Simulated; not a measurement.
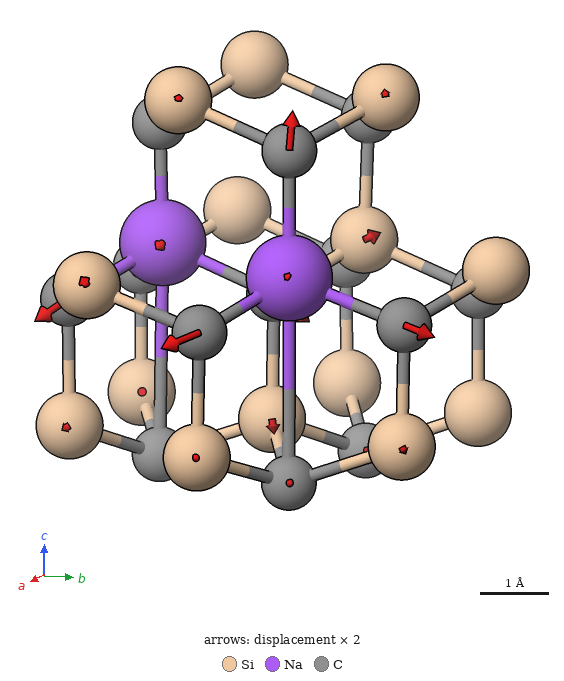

This is a relaxation of a defect cell of composition Si₄₆Na₂C₄₈. The starting structure is drawn; red arrows show the displacements, 2 times their true length.

The picture is a ball-and-stick view of the atoms within 4.2 Å of the atom that moves most (axes of the cell of the calculation (origin shifted)), seen slightly off an axis.

The calculation used an electronic-structure code, DFT, PBEsol, PAW, plane waves. (plane-wave cutoff 420 eV; k-point mesh 1 × 1 × 1; mesh shifted by (0.25, 0.25, 0.25); collinear spin; atoms relaxed in a fixed cell; force threshold 0.03 eV/Å; at most 80 steps)

### Atoms of which element are displaced furthest, and by how much?

Carbon: up to 0.42 Å, against 0.15 Å for silicon.

### What did the optimiser do to the structure, and how much energy did it gain?

The energy falls by 7.337 eV per cell of the calculation in 6 accepted moves (7 points after the start). Largest force component: 7 eV/Å at the start, 0.0086 eV/Å at the end. 1 step only repeated the SCF at the same geometry. The atom that moves furthest is a C atom (0.42 Å roughly along [−2 1 −2]). By element the largest moves are C 0.42 Å, Si 0.15 Å, Na 0.10 Å. The lattice vectors keep their values. Near-neighbour distances that change, for instance: C–Na 1.831 → 2.216 Å, C–Na 1.857 → 2.217 Å, C–Na 1.843 → 2.183 Å, C–Na 1.910 → 2.222 Å. Bond angles that change, for instance: Si–C–Si 110.6° → 132.5°, Na–C–Na 109.5° → 88.6°, C–Si–C 110.4° → 96.1°. The program noted that the starting moments weren't kept. The run may lie on a higher electronic state than the lowest, so the end point isn't shown to be the ground-state structure. Cost: 26 s on 1 × NVIDIA GB300 Max-Q with 8 threads of Arm Neoverse-V2, peak memory 2.3 GiB.
